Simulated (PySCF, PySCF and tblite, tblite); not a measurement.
**C₃H₈O₂: conformers and averaged spectra**

Which conformers does C₃H₈O₂ (`COCOC`) populate, and what do their averaged NMR parameters look like?

Computed with tblite 0.8.0 (tight binding) and PySCF 2.14.0 (DFT, with response routines of our own); each step states its level. Atoms count from 0 throughout.

### 1 The molecule as given

13 atoms, charge 0, multiplicity 1; geometry from: MMFF94s geometry.

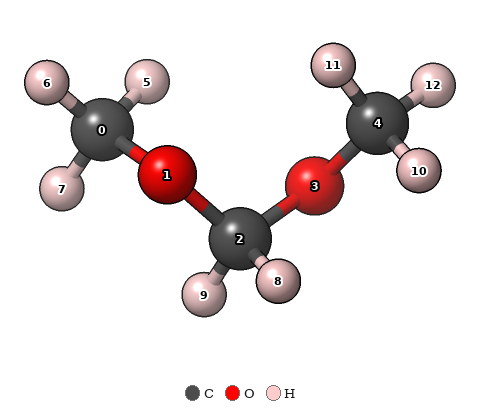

The starting geometry (carbon dark grey, oxygen red, hydrogen pink), atoms numbered.

### 2 GFN2-xTB relaxation, conformer 1

The job: settings as JSON, then the geometry in Å.

```
{"job": {"xc": "GFN2-xTB", "basis": "xTB", "kind": "relax"}, "charge": 0, "multiplicity": 1}
C      1.744400    -0.260200     0.674400
O      0.642600     0.654700     0.774800
C      0.055600     0.901200    -0.476500
O     -0.627500    -0.224100    -1.018000
C     -1.780300    -0.563700    -0.238800
H      1.391900    -1.231100     0.305000
H      2.167100    -0.392900     1.667000
H      2.516500     0.151600     0.020500
H     -0.652800     1.733800    -0.367500
H      0.806000     1.221300    -1.194200
H     -2.492600     0.268600    -0.242100
H     -1.508400    -0.834700     0.779700
H     -2.266900    -1.424100    -0.702100
```

On the command line:

```console
OMP_NUM_THREADS=1 python ens_run.py task.json out
```

One launch serves the whole session.

The program printed:

```text
step      E/eV     max force
  0    -506.56872    0.786
  1    -506.59542    0.381
  2    -506.60894    0.362
  3    -506.62230    0.345
  4    -506.63467    0.350
  5    -506.63942    0.161
  6    -506.64074    0.064
  7    -506.64128    0.074
  8    -506.64170    0.074
  9    -506.64201    0.046
 10    -506.64226    0.048
 11    -506.64252    0.047
 12    -506.64283    0.054
 13    -506.64314    0.057
 14    -506.64336    0.043
 15    -506.64349    0.028
 16    -506.64349    0.028
 17    -506.64353    0.021
 18    -506.64362    0.012
 19    -506.64363    0.011
 20    -506.64366    0.009
 21    -506.64367    0.010
 22    -506.64368    0.006
 23    -506.64369    0.007
 24    -506.64369    0.009
 25    -506.64371    0.014
 26    -506.64373    0.017
 27    -506.64375    0.013
 28    -506.64378    0.015
 29    -506.64380    0.014
 30    -506.64383    0.023
 31    -506.64386    0.021
 32    -506.64388    0.012
 33    -506.64390    0.010
 34    -506.64391    0.014
 35    -506.64393    0.019
 36    -506.64396    0.016
 37    -506.64398    0.017
 38    -506.64401    0.016
 39    -506.64404    0.015
 40    -506.64407    0.015
 41    -506.64409    0.010
 42    -506.64410    0.009
 43    -506.64411    0.009
 44    -506.64412    0.010
 45    -506.64412    0.005
 46    -506.64412    0.002
```

The energy fell by 0.075 eV, and the atoms moved 0.05 Å (root mean square).

**GFN2-xTB relaxation, conformer 2**

The job: settings as JSON, then the geometry in Å.

```
{"job": {"xc": "GFN2-xTB", "basis": "xTB", "kind": "relax"}, "charge": 0, "multiplicity": 1}
C      2.135500     0.297400    -0.037500
O      1.186300     0.327200    -1.114500
C     -0.082100    -0.143900    -0.692900
O     -0.676000     0.737300     0.256400
C     -1.989500     0.313200     0.617200
H      3.093400     0.615600    -0.428900
H      2.228900    -0.708600     0.363700
H      1.838300     1.000100     0.759400
H     -0.716500    -0.172500    -1.590500
H     -0.012600    -1.158900    -0.290600
H     -2.388100     1.008500     1.352600
H     -1.975900    -0.692500     1.046000
H     -2.646200     0.336500    -0.258300
```

The program printed:

```text
step      E/eV     max force
  0    -506.41789    1.386
  1    -506.46349    0.506
  2    -506.47302    0.285
  3    -506.48237    0.281
  4    -506.48949    0.298
  5    -506.49351    0.174
  6    -506.49552    0.110
  7    -506.49639    0.064
  8    -506.49678    0.059
  9    -506.49698    0.034
 10    -506.49698    0.034
 11    -506.49705    0.024
 12    -506.49719    0.029
 13    -506.49724    0.028
 14    -506.49734    0.019
 15    -506.49739    0.017
 16    -506.49742    0.017
 17    -506.49745    0.018
 18    -506.49749    0.017
 19    -506.49753    0.017
 20    -506.49759    0.019
 21    -506.49764    0.025
 22    -506.49769    0.026
 23    -506.49773    0.022
 24    -506.49778    0.019
 25    -506.49783    0.019
 26    -506.49787    0.014
 27    -506.49789    0.011
 28    -506.49790    0.009
 29    -506.49793    0.014
 30    -506.49795    0.016
 31    -506.49797    0.013
 32    -506.49799    0.013
 33    -506.49801    0.015
 34    -506.49803    0.014
 35    -506.49805    0.013
 36    -506.49807    0.010
 37    -506.49808    0.007
 38    -506.49808    0.007
 39    -506.49809    0.005
 40    -506.49809    0.004
```

The energy fell by 0.080 eV, and the atoms moved 0.04 Å (root mean square).

### 3 DFT optimisation, start 1: PBE0-D3(BJ)/def2-SVP

The job: settings as JSON, then the geometry in Å.

```
{"job": {"kind": "geom", "xc": "PBE0", "basis": "def2-SVP", "d3": "d3bj", "grid": 1, "maxiter": 40}, "charge": 0, "multiplicity": 1}
C      1.727531    -0.262071     0.668770
O      0.662864     0.663975     0.745819
C      0.046410     0.906293    -0.480860
O     -0.638864    -0.192078    -0.998002
C     -1.770613    -0.560678    -0.236189
H      1.389367    -1.220291     0.263900
H      2.090189    -0.396975     1.685157
H      2.532787     0.127254     0.035368
H     -0.635789     1.751084    -0.299437
H      0.785754     1.174784    -1.251159
H     -2.513820     0.244843    -0.234535
H     -1.494296    -0.790389     0.796943
H     -2.185910    -1.445264    -0.713502
```

The program printed:

```text
step      E/eV     max force
  0     -7321.23612   0.8196
  1     -7321.25720   0.1565
  2     -7321.25798   0.0159
```

Wall time 17 s (1 thread of Arm Neoverse N1, shared host); peak memory 0.43 GiB.

The energy fell by 0.022 eV, and the atoms moved 0.02 Å (root mean square).

### 4 DFT optimisation, start 2: PBE0-D3(BJ)/def2-SVP

The job: settings as JSON, then the geometry in Å.

```
{"job": {"kind": "geom", "xc": "PBE0", "basis": "def2-SVP", "d3": "d3bj", "grid": 1, "maxiter": 40}, "charge": 0, "multiplicity": 1}
C      2.110960     0.308452    -0.026109
O      1.159257     0.314222    -1.073272
C     -0.082842    -0.147767    -0.698644
O     -0.664028     0.698297     0.262822
C     -1.623463     0.049496     1.053252
H      3.043762     0.654855    -0.464365
H      2.240991    -0.704661     0.372460
H      1.807271     0.977568     0.782051
H     -0.694126    -0.167045    -1.615203
H     -0.022232    -1.180330    -0.285609
H     -2.001101     0.793198     1.751079
H     -1.179889    -0.786306     1.609587
H     -2.448781    -0.334269     0.441339
```

The program printed:

```text
step      E/eV     max force
  0     -7321.09222   0.8798
  1     -7321.12541   0.2485
  2     -7321.12863   0.1368
  3     -7321.12367   0.4396
  4     -7321.12988   0.2017
  5     -7321.13235   0.0513
  6     -7321.13275   0.0781
  7     -7321.13301   0.0287
  8     -7321.13315   0.0220
```

It took 50 s on 1 thread of Arm Neoverse N1, shared host; peak memory 0.43 GiB.

The energy fell by 0.041 eV, and the atoms moved 0.18 Å (root mean square).

### 5 Shieldings, conformer 1: PBE0/pcSseg-1

The job: settings as JSON, then the geometry in Å.

```
{"job": {"xc": "PBE0", "basis": "pcSseg-1", "kind": "nmr", "pop": true}, "charge": 0, "multiplicity": 1}
C      1.714167    -0.254073     0.671637
O      0.658260     0.665101     0.741091
C      0.046468     0.906997    -0.480248
O     -0.629491    -0.190776    -0.992995
C     -1.755945    -0.559856    -0.244441
H      1.383426    -1.232396     0.282234
H      2.107294    -0.387170     1.688556
H      2.530628     0.116651     0.021661
H     -0.643643     1.753932    -0.303548
H      0.790122     1.184309    -1.251427
H     -2.510836     0.250391    -0.223865
H     -1.494047    -0.810544     0.798066
H     -2.200791    -1.442078    -0.724448
```

The program printed:

```text
coarse grid: 10392 points
cycle   1  E = -269.0832424800  dE =  5.339e-01  |g| = 6.794e-01  |ddm| = 2.893e+00
cycle   2  E = -269.0136951081  dE =  6.955e-02  |g| = 9.342e-01  |ddm| = 1.065e+00
cycle   3  E = -269.1645628685  dE = -1.509e-01  |g| = 5.260e-02  |ddm| = 6.506e-01
cycle   4  E = -269.1650050335  dE = -4.422e-04  |g| = 1.490e-02  |ddm| = 3.171e-02
cycle   5  E = -269.1650493797  dE = -4.435e-05  |g| = 6.079e-03  |ddm| = 1.307e-02
cycle   6  E = -269.1650575589  dE = -8.179e-06  |g| = 5.407e-04  |ddm| = 3.965e-03
final grid: 99016 points
cycle   7  E = -269.2161344243  dE = -2.050e-05  |g| = 1.264e-02  |ddm| = 1.840e-02
cycle   8  E = -269.2161121792  dE =  2.225e-05  |g| = 1.712e-02  |ddm| = 1.456e-02
cycle   9  E = -269.2161627669  dE = -5.059e-05  |g| = 9.841e-04  |ddm| = 8.676e-03
cycle  10  E = -269.2161629847  dE = -2.178e-07  |g| = 8.104e-05  |ddm| = 8.430e-04
cycle  11  E = -269.2161629861  dE = -1.407e-09  |g| = 2.372e-05  |ddm| = 7.872e-05
cycle  12  E = -269.2161629862  dE = -9.470e-11  |g| = 1.190e-05  |ddm| = 2.243e-05
converged SCF energy = -269.2161629862

GIAO shielding tensors (ppm)
atom      isotropic    diamagn.    paramagn.     s11        s22        s33       span
  0 C      130.114     245.168    -115.054     94.018    114.563    181.761     87.744
  1 O      291.842     396.747    -104.905    241.222    306.340    327.965     86.744
  2 C       86.298     243.243    -156.944     60.628     87.542    110.726     50.098
  3 O      291.832     396.731    -104.899    241.431    306.830    327.234     85.803
  4 C      129.932     245.140    -115.208     93.659    114.370    181.767     88.108
  5 H       27.733      30.360      -2.627     23.147     26.796     33.258     10.111
  6 H       27.875      28.542      -0.667     24.134     25.730     33.760      9.626
  7 H       28.524      28.839      -0.315     24.810     26.218     34.544      9.734
  8 H       26.875      29.783      -2.908     22.219     26.849     31.557      9.338
  9 H       26.868      29.772      -2.904     22.188     26.844     31.571      9.382
 10 H       28.519      28.834      -0.316     24.811     26.218     34.526      9.715
 11 H       27.735      30.351      -2.616     23.162     26.769     33.276     10.114
 12 H       27.869      28.529      -0.660     24.131     25.716     33.758      9.627
```

It took 14 s on 1 thread of Arm Neoverse N1, shared host; peak memory 0.59 GiB.

In short: HOMO -7.81 eV, LUMO 1.65 eV; dipole 0.28 D.

### 6 Single-point energy, conformer 1: PBE0/def2-TZVP

Changed since step 5:

```diff
@@ -1,2 +1,2 @@
-{"job": {"xc": "PBE0", "basis": "pcSseg-1", "kind": "nmr", "pop": true}, "charge": 0, "multiplicity": 1}
+{"job": {"xc": "PBE0", "basis": "def2-TZVP", "kind": "sp"}, "charge": 0, "multiplicity": 1}
 C      1.714167    -0.254073     0.671637
```

The program printed:

```text
coarse grid: 10392 points
cycle   1  E = -269.2714108609  dE =  5.242e-01  |g| = 6.997e-01  |ddm| = 2.382e+00
cycle   2  E = -269.1802678822  dE =  9.114e-02  |g| = 1.010e+00  |ddm| = 1.192e+00
cycle   3  E = -269.3572191572  dE = -1.770e-01  |g| = 5.750e-02  |ddm| = 7.721e-01
cycle   4  E = -269.3577308797  dE = -5.117e-04  |g| = 1.874e-02  |ddm| = 3.550e-02
cycle   5  E = -269.3577982405  dE = -6.736e-05  |g| = 7.166e-03  |ddm| = 1.365e-02
cycle   6  E = -269.3578091607  dE = -1.092e-05  |g| = 6.837e-04  |ddm| = 4.251e-03
cycle   7  E = -269.3578092501  dE = -8.936e-08  |g| = 2.396e-04  |ddm| = 6.996e-04
final grid: 99016 points
cycle   8  E = -269.3513215324  dE = -5.538e-05  |g| = 1.247e-02  |ddm| = 4.409e-02
cycle   9  E = -269.3512999665  dE =  2.157e-05  |g| = 1.687e-02  |ddm| = 1.302e-02
cycle  10  E = -269.3513485859  dE = -4.862e-05  |g| = 1.217e-03  |ddm| = 7.942e-03
cycle  11  E = -269.3513488978  dE = -3.119e-07  |g| = 1.703e-04  |ddm| = 1.085e-03
cycle  12  E = -269.3513489043  dE = -6.531e-09  |g| = 3.133e-05  |ddm| = 1.667e-04
cycle  13  E = -269.3513489045  dE = -1.905e-10  |g| = 6.527e-06  |ddm| = 2.507e-05
converged SCF energy = -269.3513489045
```

It took 12 s on 1 thread of Arm Neoverse N1, shared host; peak memory 0.81 GiB.

Key values: HOMO -7.87 eV, LUMO 1.45 eV; dipole 0.25 D.

### 7 Shieldings, conformer 2: PBE0/pcSseg-1

The job: settings as JSON, then the geometry in Å.

```
{"job": {"xc": "PBE0", "basis": "pcSseg-1", "kind": "nmr", "pop": false}, "charge": 0, "multiplicity": 1}
C      2.164350     0.345188    -0.096924
O      1.134025     0.329836    -1.047365
C     -0.042232    -0.199974    -0.589184
O     -0.586133     0.616098     0.403409
C     -1.705398     0.066624     1.020095
H      3.061418     0.742584    -0.590389
H      2.386066    -0.675579     0.273053
H      1.914218     0.982254     0.766978
H     -0.724228    -0.269705    -1.459715
H      0.109529    -1.228422    -0.175869
H     -2.048100     0.772116     1.789802
H     -1.479382    -0.903991     1.508090
H     -2.538354    -0.101319     0.307406
```

The program printed:

```text
coarse grid: 10392 points
cycle   1  E = -269.0741831355  dE =  5.609e-01  |g| = 6.950e-01  |ddm| = 2.882e+00
cycle   2  E = -268.9862890320  dE =  8.789e-02  |g| = 9.948e-01  |ddm| = 1.201e+00
cycle   3  E = -269.1600926534  dE = -1.738e-01  |g| = 5.471e-02  |ddm| = 7.525e-01
cycle   4  E = -269.1605445688  dE = -4.519e-04  |g| = 2.107e-02  |ddm| = 3.696e-02
cycle   5  E = -269.1606339866  dE = -8.942e-05  |g| = 6.805e-03  |ddm| = 1.632e-02
cycle   6  E = -269.1606421839  dE = -8.197e-06  |g| = 1.860e-03  |ddm| = 4.393e-03
final grid: 99016 points
cycle   7  E = -269.2112661959  dE = -2.086e-05  |g| = 1.242e-02  |ddm| = 1.784e-02
cycle   8  E = -269.2112420440  dE =  2.415e-05  |g| = 1.730e-02  |ddm| = 1.471e-02
cycle   9  E = -269.2112929500  dE = -5.091e-05  |g| = 1.056e-03  |ddm| = 9.200e-03
cycle  10  E = -269.2112932074  dE = -2.574e-07  |g| = 1.024e-04  |ddm| = 9.683e-04
cycle  11  E = -269.2112932088  dE = -1.449e-09  |g| = 6.870e-05  |ddm| = 1.120e-04
cycle  12  E = -269.2112932096  dE = -7.697e-10  |g| = 1.832e-05  |ddm| = 4.996e-05
converged SCF energy = -269.2112932096

GIAO shielding tensors (ppm)
atom      isotropic    diamagn.    paramagn.     s11        s22        s33       span
  0 C      127.846     245.335    -117.490     91.847    110.666    181.024     89.177
  1 O      282.601     394.079    -111.478    217.481    301.824    328.497    111.016
  2 C       83.975     243.998    -160.023     57.362     78.798    115.766     58.404
  3 O      296.437     398.990    -102.553    255.512    283.237    350.563     95.051
  4 C      131.443     243.609    -112.167    100.861    110.498    182.970     82.109
  5 H       27.742      27.850      -0.109     24.017     25.669     33.538      9.521
  6 H       28.530      29.324      -0.794     25.345     26.170     34.076      8.731
  7 H       27.569      29.884      -2.315     23.106     26.695     32.905      9.799
  8 H       26.574      29.710      -3.135     22.622     26.568     30.533      7.911
  9 H       27.388      31.442      -4.054     23.781     27.727     30.655      6.873
 10 H       27.651      28.108      -0.458     23.938     25.434     33.579      9.641
 11 H       28.399      29.278      -0.879     24.569     26.417     34.210      9.641
 12 H       28.315      28.515      -0.200     24.525     25.835     34.586     10.061
```

Run time: 11 s. Hardware: 1 thread of Arm Neoverse N1, shared host; peak memory 0.59 GiB.

Key values: HOMO -7.49 eV, LUMO 1.50 eV; dipole 1.90 D.

### 8 Single-point energy, conformer 2: PBE0/def2-TZVP

Changed since step 7:

```diff
@@ -1,2 +1,2 @@
-{"job": {"xc": "PBE0", "basis": "pcSseg-1", "kind": "nmr", "pop": false}, "charge": 0, "multiplicity": 1}
+{"job": {"xc": "PBE0", "basis": "def2-TZVP", "kind": "sp"}, "charge": 0, "multiplicity": 1}
 C      2.164350     0.345188    -0.096924
```

The program printed:

```text
coarse grid: 10392 points
cycle   1  E = -269.2637298643  dE =  5.506e-01  |g| = 7.147e-01  |ddm| = 2.386e+00
cycle   2  E = -269.1509930150  dE =  1.127e-01  |g| = 1.074e+00  |ddm| = 1.319e+00
cycle   3  E = -269.3537972552  dE = -2.028e-01  |g| = 6.055e-02  |ddm| = 8.803e-01
cycle   4  E = -269.3543251776  dE = -5.279e-04  |g| = 2.664e-02  |ddm| = 4.107e-02
cycle   5  E = -269.3544646020  dE = -1.394e-04  |g| = 7.962e-03  |ddm| = 1.772e-02
cycle   6  E = -269.3544753066  dE = -1.070e-05  |g| = 2.318e-03  |ddm| = 4.853e-03
cycle   7  E = -269.3544762085  dE = -9.018e-07  |g| = 5.178e-04  |ddm| = 1.672e-03
final grid: 99016 points
cycle   8  E = -269.3476360538  dE = -5.545e-05  |g| = 1.221e-02  |ddm| = 4.751e-02
cycle   9  E = -269.3476139114  dE =  2.214e-05  |g| = 1.677e-02  |ddm| = 1.295e-02
cycle  10  E = -269.3476618861  dE = -4.797e-05  |g| = 1.340e-03  |ddm| = 8.131e-03
cycle  11  E = -269.3476622756  dE = -3.895e-07  |g| = 1.615e-04  |ddm| = 1.222e-03
cycle  12  E = -269.3476622814  dE = -5.804e-09  |g| = 3.827e-05  |ddm| = 1.698e-04
cycle  13  E = -269.3476622817  dE = -3.095e-10  |g| = 6.220e-06  |ddm| = 4.310e-05
converged SCF energy = -269.3476622817
```

Run time: 11 s. Hardware: 1 thread of Arm Neoverse N1, shared host; peak memory 0.81 GiB.

This run: HOMO -7.55 eV, LUMO 1.30 eV; dipole 1.70 D.

### 9 Averages: properties at PBE0/pcSseg-1

The job: settings as JSON, then the geometry in Å.

```
{"job": {"study": "conf", "smiles": "COCOC", "search": {"seed": 8399, "n_embed": 90, "ff_keep": 18, "window": 4.0, "nmax": 5, "temps": [180, 230, 298.15, 330, 400], "t_ref": 298.15, "order": 0.001, "geom": true}, "level": {"nmr": {"xc": "PBE0", "basis": "pcSseg-1"}, "sp": {"xc": "PBE0", "basis": "def2-TZVP"}}, "kind": "conf"}, "charge": 0, "multiplicity": 1}
C      1.714167    -0.254073     0.671637
O      0.658260     0.665101     0.741091
C      0.046468     0.906997    -0.480248
O     -0.629491    -0.190776    -0.992995
C     -1.755945    -0.559856    -0.244441
H      1.383426    -1.232396     0.282234
H      2.107294    -0.387170     1.688556
H      2.530628     0.116651     0.021661
H     -0.643643     1.753932    -0.303548
H      0.790122     1.184309    -1.251427
H     -2.510836     0.250391    -0.223865
H     -1.494047    -0.810544     0.798066
H     -2.200791    -1.442078    -0.724448
```

The program printed:

```text
conformer  sym    E(xTB)   E(DFT)   G(298.15 K)  weight  dipole/D
    1     C2      0.000    0.000    0.000   0.9545    0.250
    2     C1      3.588    2.483    1.803   0.0455    1.696

mean shielding (ppm) by class
class atoms           180 K      230 K   298.15 K      330 K      400 K
  0 C  0,4          130.021    130.017    130.006    129.999    129.982
  1 O  1,3          291.828    291.801    291.732    291.689    291.584
  2 C  2             86.289     86.263     86.193      86.15     86.044
  3 H  5,6,7         28.042     28.042     28.042     28.042     28.041
  4 H  8,9           26.872     26.873     26.876     26.878     26.883
```

Wall time 50 s (1 thread of Arm Neoverse N1, shared host). This counts the runs that the step sums up.

The search (ETKDG and KDG, MMFF94s, GFN2-xTB) embedded 90 structures, kept 3 distinct ones after the force field and 2 after xTB; 2 were carried on (window 4.0 kcal/mol at the search's own energies). Energies: PBE0/def2-TZVP with D3(BJ).

The conformers at 298 K:

| no. | group | mirror pair | ΔE xTB | ΔE DFT | ΔG | weight (%) | μ (D) | C0–O1–C2–O3 (°) | O1–C2–O3–C4 (°) | A, B, C (GHz) |
| --- | --- | --- | --- | --- | --- | --- | --- | --- | --- | --- |
| 1 | C2 | yes | 0.00 | 0.00 | 0.00 | 95.4 | 0.25 | 67 | 67 | 10.44, 3.31, 3.10 |
| 2 | C1 | yes | 3.59 | 2.48 | 1.80 | 4.6 | 1.70 | 66 | -173 | 14.27, 2.85, 2.61 |

Energies in kcal/mol. ΔG holds xTB vibrations and rotation, symmetry numbers and mirror pairs.

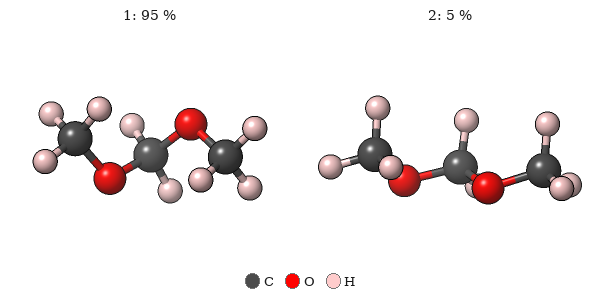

The conformers with their weights.

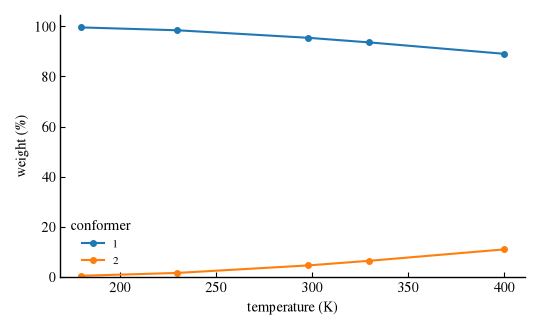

Weights against temperature.

How the weights hang on the way they are made:

| scheme | 1 | 2 | mean μ (D) |
| --- | --- | --- | --- |
| DFT free energy | 95 | 5 | 0.32 |
| DFT energy, symmetry counted | 97 | 3 | 0.29 |
| DFT energy alone | 99 | 1 | 0.27 |
| xTB energy, symmetry counted | 100 | 0 | 0.26 |
| xTB free energy | 99 | 1 | 0.26 |
| lowest conformer only | 100 | 0 | 0.25 |
| equal weights | 50 | 50 | 0.97 |
| conformers found from three starts alone | 0 | 100 | 1.70 |

Shifts against references run at the same level (1H TMS 31.27, 13C TMS 184.4, 17O H2O 334.6 ppm of shielding), by class of atoms, at 298 K:

| atoms | environment | no. 1 | no. 2 | average |
| --- | --- | --- | --- | --- |
| C2 | sp3 carbon bearing two oxygens | 98.1 | 100.4 | 98.2 |
| C0, C4 | methyl carbon bonded to O | 54.4 | 54.8 | 54.4 |
| H8, H9 | hydrogen on an sp3 carbon bearing two oxygens | 4.40 | 4.29 | 4.39 |
| H5, H6, H7 and 3 more | hydrogen on a methyl carbon bonded to O | 3.22 | 3.23 | 3.22 |
| O1, O3 | ether oxygen | 42.7 | 45.0 | 42.8 |

Effective distances for nuclear Overhauser effects, ⟨r⁻⁶⟩^(−1/6) over all pairs of two classes (Å): H5···H8 2.98.

[end of part 1 of 3]
